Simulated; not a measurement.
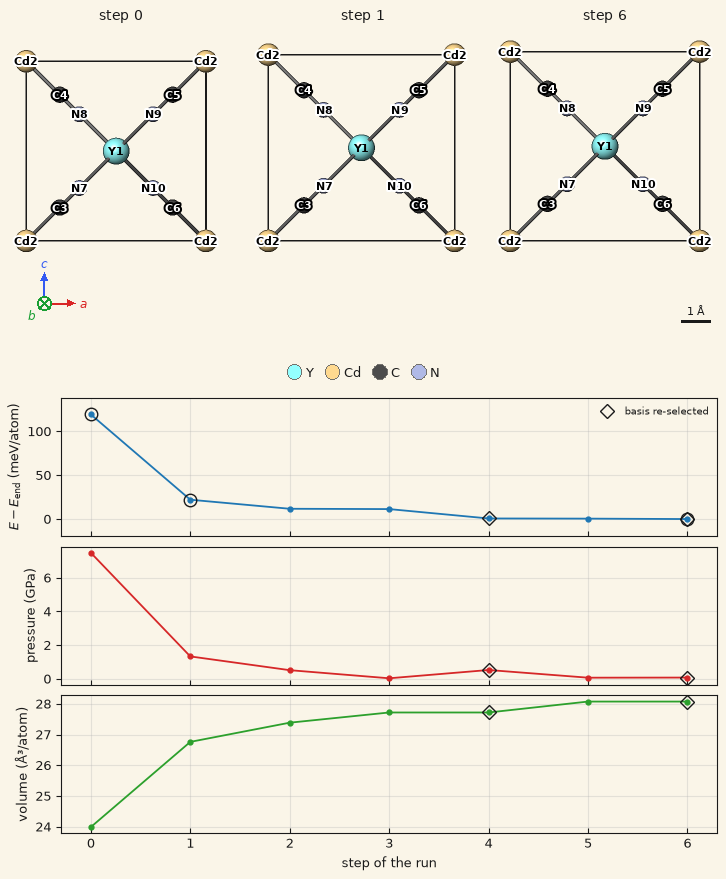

Frames of a relaxation of a crystal of YCdC$_{4}$N$_{4}$ (a generated structure, set up in P-43m) (coarse preliminary run), marked on the history of the run. Style: ball-and-stick. Shown: the cell of the calculation, along the b axis.

Level of theory: DFT PBE, scalar-relativistic, plane waves, PAW. (plane-wave cutoff 420 eV; k-point mesh 4 × 4 × 4; occupations gaussian; smearing width 0.1 eV; no spin polarisation; cell and atoms relaxed; force threshold 0.04 eV/Å; at most 70 steps)

Describe the path.

Answer. Over 4 accepted moves (6 points after the start) the energy falls by 119 meV per atom. Largest force component: 1.1 eV/Å at the start, 0.0056 eV/Å at the end. Pressure: 7.48 GPa at the start and 0.07 GPa at the end. At 2 points the geometry stayed and the basis and grid were re-selected for the new cell (energy shift of 10.7 meV per atom at most each time). The largest moves relative to the cell, 0.11 Å, are those of C3, C4, C5 and C6. C4 goes along [1 −1 −1]. By element the largest moves are C 0.11 Å, N 0.06 Å. Y and Cd stay in place. Cell: a = b = c 6.213 → 6.548 Å (+5.4 %). Volume +17.0 %. Near-neighbour distances that change, for instance: Cd2–C3 2.001 → 2.223 Å, Y1–C3 3.380 → 3.447 Å, Y1–N10 2.210 → 2.271 Å, C3–N7 1.170 → 1.177 Å. The space group stays P-43m (No. 215). The run took 37 s on 1 thread of Intel(R) Xeon(R) 6975P-C (Granite Rapids), with other jobs on the host, peak memory 0.51 GiB. Energy changes below include the shifts from bases selected anew. From step 0 to 1: C atoms move most (0.06 Å), volume +11.6 %, energy −97.2 meV per atom. From step 1 to 6: C atoms move most (0.06 Å), volume +4.9 %, energy −22.1 meV per atom.
